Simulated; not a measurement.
Atomic calculation for Am²³⁺

System: Am²³⁺ (Z = 95, 72 electrons) in the configuration [Xe] 4f14 5d4 (high spin).
Method: scalar-relativistic Kohn-Sham, r2SCAN, spin-polarised, spherical densities, finite nucleus (the in-house radial solver).

**Log**
```
1s      1   1.0000       -4633.96606497
2s      1   1.0000        -895.24218091
2p      1   3.0000        -739.17497592
3s      1   1.0000        -243.93103657
3p      1   3.0000        -200.77829346
3d      1   5.0000        -165.04655755
4s      1   1.0000         -78.15300226
4p      1   3.0000         -63.96064400
4d      1   5.0000         -50.25388457
4f      1   7.0000         -36.03108167
5s      1   1.0000         -31.86228088
5p      1   3.0000         -27.07391765
5d      1   4.0000         -21.99886727
6s      1   0.0000         -16.88987351
6p      1   0.0000         -14.83868116
1s      2   1.0000       -4633.96673428
2s      2   1.0000        -895.17605540
2p      2   3.0000        -739.11906499
3s      2   1.0000        -243.91740875
3p      2   3.0000        -200.76009817
3d      2   5.0000        -165.00373434
4s      2   1.0000         -78.10384663
4p      2   3.0000         -63.92072874
4d      2   5.0000         -50.20096233
4f      2   7.0000         -35.96978308
5s      2   1.0000         -31.60718308
5p      2   3.0000         -26.77351259
5d      2   0.0000         -21.66835722
6s      2   0.0000         -16.58713056
6p      2   0.0000         -14.55247590
Etot -30176.362973829855
Ekin 35970.20376711315
Encl -75340.72281522483
Eh 9673.139491170452
Exc -478.98341688862513
err 8.415720921777069e-06
it 12
```

**Orbitals**

| orbital | occupation | energy (eV) | ⟨r⟩ (bohr) | outer maximum (bohr) |
| --- | --- | --- | --- | --- |
| 1s down | 1 | −126096.7 | 0.01301 | 0.00766 |
| 1s up | 1 | −126096.6 | 0.01301 | 0.00766 |
| 2s up | 1 | −24360.8 | 0.05458 | 0.0459 |
| 2s down | 1 | −24359.0 | 0.05458 | 0.0459 |
| 2p up | 3 | −20114.0 | 0.05131 | 0.0396 |
| 2p down | 3 | −20112.5 | 0.05131 | 0.0396 |
| 3s up | 1 | −6637.7 | 0.1407 | 0.130 |
| 3s down | 1 | −6637.3 | 0.1407 | 0.130 |
| 3p up | 3 | −5463.5 | 0.1457 | 0.134 |
| 3p down | 3 | −5463.0 | 0.1457 | 0.134 |
| 3d up | 5 | −4491.1 | 0.1328 | 0.110 |
| 3d down | 5 | −4490.0 | 0.1328 | 0.110 |
| 4s up | 1 | −2126.7 | 0.3030 | 0.289 |
| 4s down | 1 | −2125.3 | 0.3031 | 0.289 |
| 4p up | 3 | −1740.5 | 0.3269 | 0.310 |
| 4p down | 3 | −1739.4 | 0.3270 | 0.310 |
| 4d up | 5 | −1367.5 | 0.3378 | 0.312 |
| 4d down | 5 | −1366.0 | 0.3377 | 0.312 |
| 4f up | 7 | −980.456 | 0.3290 | 0.269 |
| 4f down | 7 | −978.788 | 0.3285 | 0.269 |
| 5s up | 1 | −867.017 | 0.6056 | 0.588 |
| 5s down | 1 | −860.075 | 0.6033 | 0.586 |
| 5p up | 3 | −736.719 | 0.6649 | 0.645 |
| 5p down | 3 | −728.544 | 0.6628 | 0.643 |
| 5d up | 4 | −598.620 | 0.7280 | 0.703 |
| 5d down | 0 | −589.626 | 0.7259 | 0.700 |
| 6s up | 0 | −459.597 | 1.053 | 1.07 |
| 6s down | 0 | −451.359 | 1.058 | 1.07 |
| 6p up | 0 | −403.781 | 1.156 | 1.18 |
| 6p down | 0 | −395.993 | 1.167 | 1.18 |

**Slater integrals of the outer shells (hartree)**

```
 integral   value
F0(5d,5d)  1.2307
F2(5d,5d)  0.6571
F4(5d,5d)  0.4548
F0(5d,5p)  1.2837
F2(5d,5p)  0.6826
G1(5d,5p)  0.8581
G3(5d,5p)  0.5479
F0(5d,5s)  1.3320
G2(5d,5s)  0.6216
F0(5d,4f)  1.5347
F2(5d,4f)  0.4576
F4(5d,4f)  0.2310
G1(5d,4f)  0.1320
G3(5d,4f)  0.1414
G5(5d,4f)  0.1194
F0(5d,6s)  0.9688
G2(5d,6s)  0.1610
F0(5p,5p)  1.3475
F2(5p,5p)  0.7299
F0(5p,5s)  1.4069
```

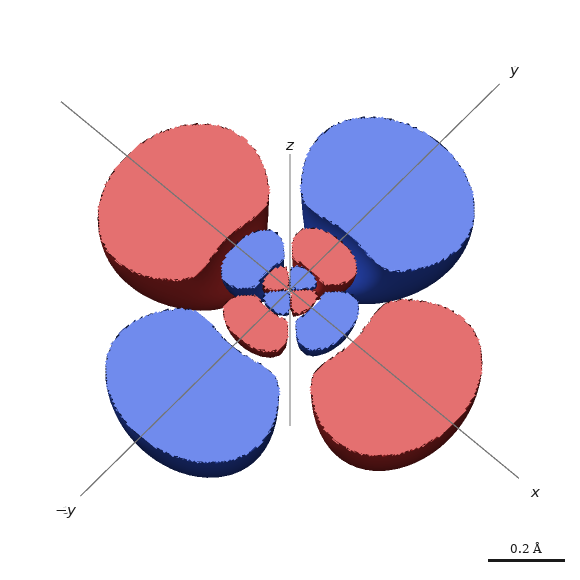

The 5d(x²−y²) orbital of down spin. The surface of constant |ψ| that holds about 85 % of the electron is drawn, red where ψ is positive and blue where it is negative, with the half in front of the xy plane cut away and the cut face painted. The radial function comes from the spherical calculation and is multiplied by a real spherical harmonic; the overall sign is chosen so that the largest lobe of P(r) is positive; at the scalar-relativistic level it is the large component. It has two nodal planes at 45° to x and y and 2 radial nodes, at r = 0.149 and 0.398 bohr. The outermost maximum of P² lies at 0.700 bohr, ⟨r⟩ = 0.726 bohr, 90 % of the charge lies within 1.03 bohr, and the eigenvalue is −589.6 eV (the orbital is empty).

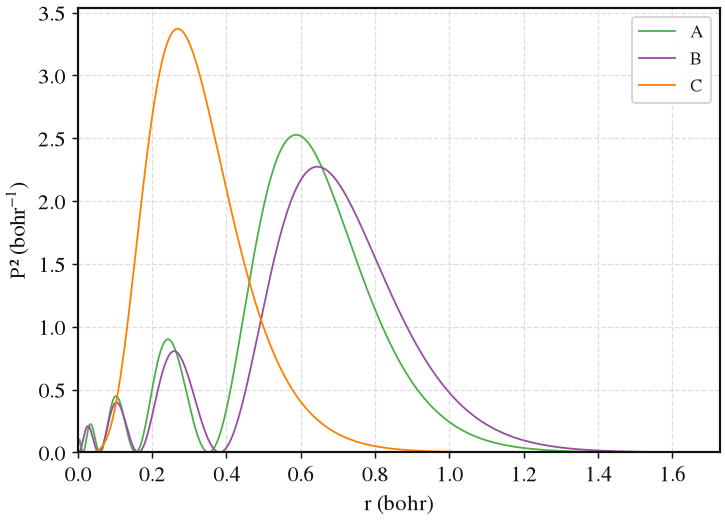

The radial probability densities P² of 5s up, 5p up and 4f up. A is 5s up; B is 5p up; C is 4f up. 4f up: outer maximum at 0.269 bohr, ⟨r⟩ = 0.329 bohr, 0 nodes, eigenvalue −980.5 eV; 5s up: outer maximum at 0.588 bohr, ⟨r⟩ = 0.606 bohr, 4 nodes, eigenvalue −867.0 eV; 5p up: outer maximum at 0.645 bohr, ⟨r⟩ = 0.665 bohr, 3 nodes, eigenvalue −736.7 eV. The innermost lobes are too small to be seen at this scale.

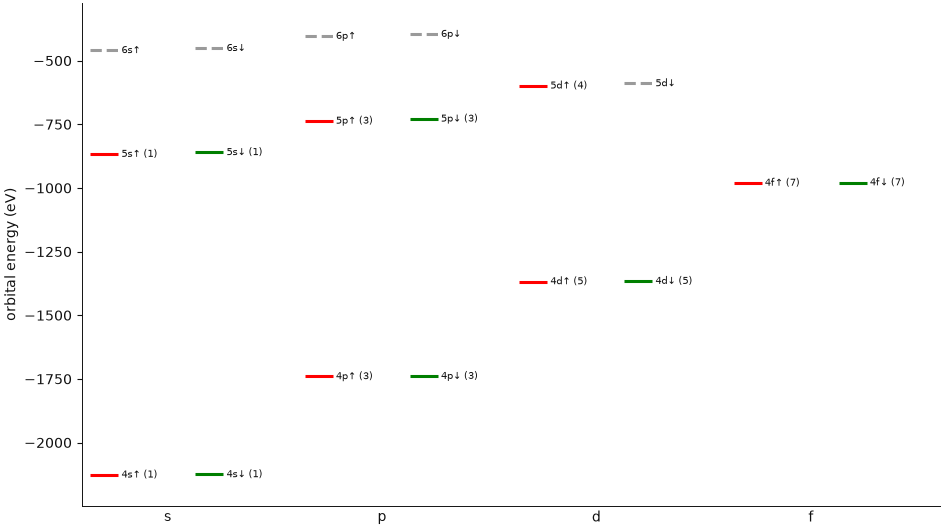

The outer levels are drawn (occupations in brackets, up spins at the left of each column and down spins at the right, empty levels dashed). The highest occupied level is 5d up at −598.6 eV. The highest 5 occupied levels, from the top down, are 5d up (−598.6 eV), 5p down (−728.5 eV), 5p up (−736.7 eV), 5s down (−860.1 eV), 5s up (−867.0 eV). The lowest empty level drawn is 5d down at −589.6 eV. The largest exchange splitting (down less up) among the shells drawn in both spins is that of 5d, 8.99 eV.

**Input file**
```
Z 95
configuration [Xe] 4f14 5d4 6s0 6p0
relativity scalar-relativistic
functional r2scan,r2scan
spin polarised
nucleus finite rms 5.9048 fm
c 137.035999084
```

Energies in input and log are in hartree, lengths in bohr (the nuclear radius in fm).

**Key numbers**

| quantity | value |
| --- | --- |
| outcome | converged |
| total energy | −30176.3630 hartree |
| kinetic energy | 35970.2038 hartree |
| electron–nucleus energy | −75340.7228 hartree |
| Hartree energy | 9673.1395 hartree |
| exchange–correlation energy | −478.983417 hartree |
| radius at density 0.001 e/bohr³ | 1.64 bohr |
| SCF iterations | 12 |
| hardware | 1 CPU thread, shared host |

Timing: the run behind this took 0.21 s of wall time on one thread (processor not recorded).
